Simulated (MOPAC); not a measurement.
# CH2ClF (chlorofluoromethane) at AM1

What is the vertical ionisation energy of CH2ClF (chlorofluoromethane) at AM1? 

Program for the calculation: MOPAC 23.2.5.

3 further runs of the same task are left out: 3 set aside as unsound or not needed.

**1. Starting point**

CH2ClF has 5 atoms, charge 0, and is taken as a singlet. As SMILES, `FCCl`. Geometry: optimised at AM1.

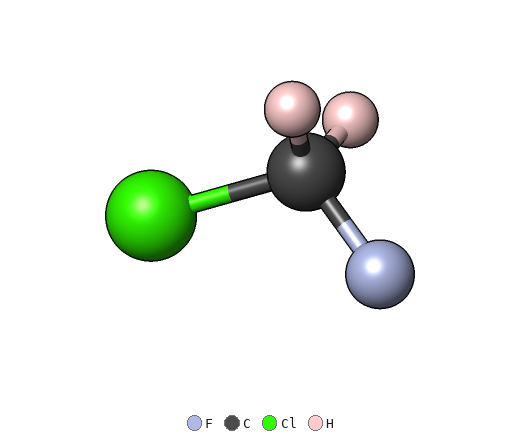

The structure, seen from a chosen angle (fluorine light blue, carbon dark grey, chlorine green, hydrogen pink).

**2. The harmonic vibrations at AM1**

Input file ch2clf.mop:

```
AM1 FORCE THERMO(200,600,200) THREADS=1 AUX(PRECISION=6)
CH2ClF

F -0.975212 1 0.591895 1 0.783362 1
C 0.064833 1 0.086047 1 0.047173 1
Cl -0.420697 1 -1.252060 1 -1.020495 1
H 0.846187 1 -0.333518 1 0.731806 1
H 0.477714 1 0.882173 1 -0.624353 1
```

The run is started by

```
$ mopac ch2clf.mop
```

ch2clf.out:

```text
MOPAC v23.2.5
AM1 CALCULATION RESULTS
[...]
           Empirical Formula: C H2 F Cl  =     5 atoms
      MOLECULAR POINT GROUP   :   Cs
[...]
 DIPOLE           X         Y         Z       TOTAL
 POINT-CHG.     0.919    -1.559    -0.000     1.810
 HYBRID        -0.028     0.011     0.000     0.030
 SUM            0.891    -1.548     0.000     1.786
          GRADIENT NORM =   0.08780
[...]
          ZERO POINT ENERGY      19.240 KCAL/MOL
[...]
 FREQUENCY           416.36         C 2 -- Cl3         +30.0% (113.0%)     17.8%
[...]
 FREQUENCY           771.85         C 2 -- Cl3         +34.5% (107.2%)     95.4%
[...]
 FREQUENCY          1361.65         C 2 -- H 5         +34.5% ( 54.1%)      2.3%
[...]
 FREQUENCY          1442.52         F 1 -- C 2         +36.5% ( 89.0%)    100.0%
[...]
 FREQUENCY          3014.24         C 2 -- H 5         +49.0% ( 72.3%)     97.6%
[...]
 FREQUENCY          3056.16         C 2 -- H 4         +49.6% ( 69.5%)     96.8%
[...]
   TEMP. (K)   PARTITION FUNCTION   H.O.F.    ENTHALPY  HEAT CAPACITY ENTROPY
                                   KCAL/MOL   CAL/MOLE    CAL/K/MOL  CAL/K/MOL
 298.00  VIB.     0.1206D+01                   297.1420     3.1776     1.3695
         ROT.     0.2536D+05                   888.2803     2.9808    23.1327
         INT.     0.3058D+05                  1185.4223     6.1584    24.5022
         TRA.     0.5478D+27                  1480.4672     4.9680    38.5871
         TOT.                      -65.347    2665.8895    11.1264    63.0893
 200.00  VIB.     0.1059D+01                    76.0621     1.4034     0.4933
         ROT.     0.1394D+05                   596.1613     2.9808    21.9441
[...]
           FORCE CONSTANT IN CARTESIAN COORDINATES (Millidynes/A)
    ATOM   CHEMICAL       X               Y               Z
   NUMBER   SYMBOL  FORCE CONSTANT  FORCE CONSTANT  FORCE CONSTANT
      1       F        9.815637        0.892383        0.766679
      2       C       10.218448        5.442336        7.908883
      3      Cl        1.125678        3.299222        0.317852
      4       H        1.456385        1.509180        3.703132
      5       H        1.456378        1.509192        3.703127
[...]
 * JOB ENDED NORMALLY *
[...]
```

Wall time 0.06 s (1 thread of Arm Neoverse N1, shared host).

**3. The doublet cation: a single-point energy at AM1**

Input file job.mop:

```
AM1 DISP UHF CHARGE=1 1SCF THREADS=1 AUX(PRECISION=6)
CH2ClF, AM1

F     -0.975212 1     0.591895 1     0.783362 1
C      0.064833 1     0.086047 1     0.047173 1
Cl    -0.420697 1    -1.252060 1    -1.020495 1
H      0.846187 1    -0.333518 1     0.731806 1
H      0.477714 1     0.882173 1    -0.624353 1
```

The run is started by

```
$ mopac job.mop
```

job.out:

```text
MOPAC v23.2.5
AM1 CALCULATION RESULTS
[...]
           Empirical Formula: C H2 F Cl  =     5 atoms
      MOLECULAR POINT GROUP   :   Cs
[...]
     SCF FIELD WAS ACHIEVED
[...]
                              SUM =        197.69565 KCAL/MOL = FINAL HEAT OF FORMATION
          TOTAL ENERGY            =      -1003.53025 EV
          ELECTRONIC ENERGY       =      -1954.26599 EV
          CORE-CORE REPULSION     =        950.73575 EV
          COSMO AREA              =         85.56 SQUARE ANGSTROMS
          COSMO VOLUME            =         68.08 CUBIC ANGSTROMS
          IONIZATION POTENTIAL    =         19.136609 EV
          ALPHA SOMO LUMO (EV)    =        -19.137 -7.309
          BETA  SOMO LUMO (EV)    =        -19.269-11.169
          NO. OF ALPHA ELECTRONS  =         10
          NO. OF BETA  ELECTRONS  =          9
          MOLECULAR WEIGHT        =         68.4782         POINT GROUP:  Cs
[...]
                             CARTESIAN COORDINATES
   1    F       -0.975212000     0.591895000     0.783362000
   2    C        0.064833000     0.086047000     0.047173000
   3   Cl       -0.420697000    -1.252060000    -1.020495000
   4    H        0.846187000    -0.333518000     0.731806000
   5    H        0.477714000     0.882173000    -0.624353000
           Empirical Formula: C H2 F Cl  =     5 atoms
      MOLECULAR POINT GROUP   :   Cs
[...]
              NET ATOMIC CHARGES AND DIPOLE CONTRIBUTIONS
  ATOM NO.   TYPE          CHARGE      No. of ELECS.   s-Pop       p-Pop
    1          F          -0.031241        7.0312     1.92601     5.10523
    2          C           0.011483        3.9885     1.28491     2.70361
    3         Cl           0.517182        6.4828     1.98921     4.49361
    4          H           0.251279        0.7487     0.74872
    5          H           0.251296        0.7487     0.74870
 DIPOLE           X         Y         Z       TOTAL
 POINT-CHG.     2.900    -0.319    -1.074     3.109
 HYBRID        -0.122    -0.066    -0.026     0.141
 SUM            2.778    -0.384    -1.100     3.012
[...]
                    (S**2)  =    0.754175
[...]
 * JOB ENDED NORMALLY *
[...]
```

Wall time 0.04 s (1 thread of Arm Neoverse N1, shared host).

**4. Summary of results**

At AM1:

| quantity | value |
| --- | --- |
| run 2, AM1: heat of formation | -65.3 kcal/mol |
| run 2, AM1: lowest harmonic wavenumber | 416 cm⁻¹ |
| run 2, AM1: highest harmonic wavenumber | 3056 cm⁻¹ |
| run 2, AM1: zero-point energy | 80.5 kJ/mol |
| doublet cation: total energy | -36.87906 Eh |
| doublet cation: HOMO energy (over α and β) | -19.14 eV |
| doublet cation: heat of formation | 197.7 kcal/mol |
| doublet cation: ⟨S²⟩ | 0.754 |
| vertical ionisation energy (to the doublet cation) | 11.407 eV |

**Reading.** Removing an electron at fixed nuclei costs 11.41 eV (1101 kJ/mol). All 9 modes (run 2, AM1) are real, so the shape is a minimum at this level.
